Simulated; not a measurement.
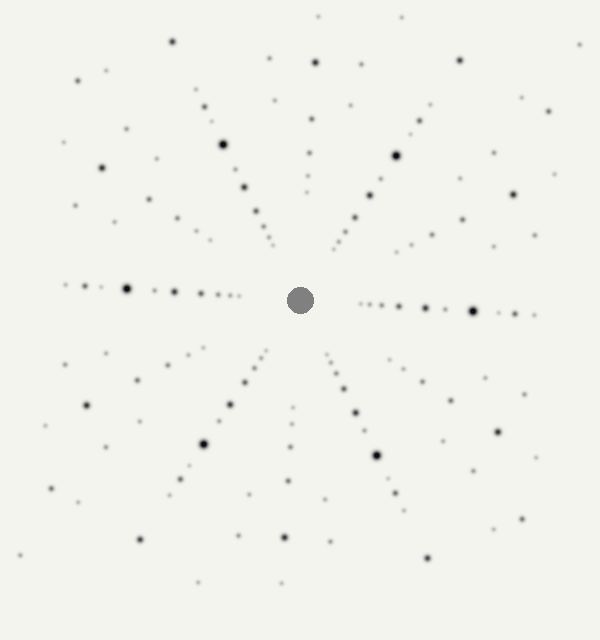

Simulated back-reflection Laue pattern (white X-rays, 0.45 to 2.2 Å, flat plate covering ±45° about the beam, kinematic intensities, seen from the source).

Which symmetry elements lie along the beam?

6mm: a sixfold axis with mirror lines.

The crystal is AcP, space group P6_3/mmc (No. 194), a = 4.96 Å, c = 6.91 Å (hexagonal axes). Structure: the input geometry of an electronic-structure calculation (not necessarily at equilibrium); the starting structure was generated, so it need not be a known form of this composition.

Which direction points towards the source?

[001] or one equivalent to it by a rotation of the Laue group. In Laue class 6/mmm no other family of directions with a member of indices 0 and ±1 has this symmetry.

Run time: the PBE single point behind this (4 atoms in its input) needed 4.9 s (wall time) on 2 threads of Intel Xeon Platinum 8488C (Sapphire Rapids). The host was shared with other jobs. The program was a development build.
